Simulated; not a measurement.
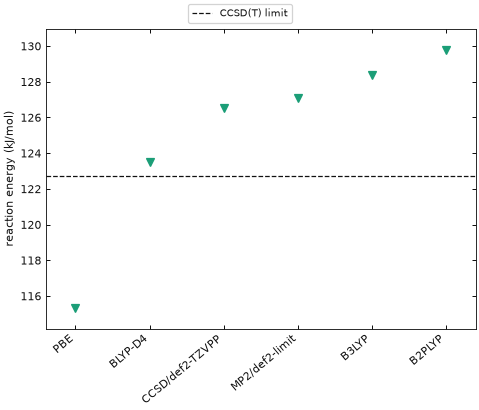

Electronic reaction energy of C₂H₇GaO (C[O][GaH][CH3]) → C₂H₇GaO (C[CH](O)[GaH2]) (SMILES in brackets) at several levels (functionals in def2-TZVPP unless a basis is named), isolated molecules at PBE0-D4 triple-zeta geometries, minima by their frequencies, no zero-point or thermal terms. The line is frozen-core CCSD(T) at the basis limit (MP2 extrapolated from triple and quadruple zeta, plus CCSD(T) less MP2 in a smaller set). B2PLYP holds a correlation term that converges slowly with the basis, so part of the distance to the limit is basis error. No dispersion term is added to PBE, B3LYP and B2PLYP. The distance of CCSD/def2-TZVPP to the limit includes basis error.

> What range do the values span, the line included?

From 115.3 kJ/mol (PBE) to 129.8 kJ/mol (B2PLYP).

> What do zero-point energy and temperature add?

Zero-point change −4.1 kJ/mol; at 298.15 K and 1 bar the CCSD(T) limit plus thermal terms gives an enthalpy of reaction of 116.8 and a free energy of 123.5 kJ/mol (harmonic PBE0-D4 modes, ideal gas).

Caveats: no scalar relativity up to krypton; outer-core shells are correlated without core-valence functions, which makes the correlated values less sure; one conformer of each flexible molecule.
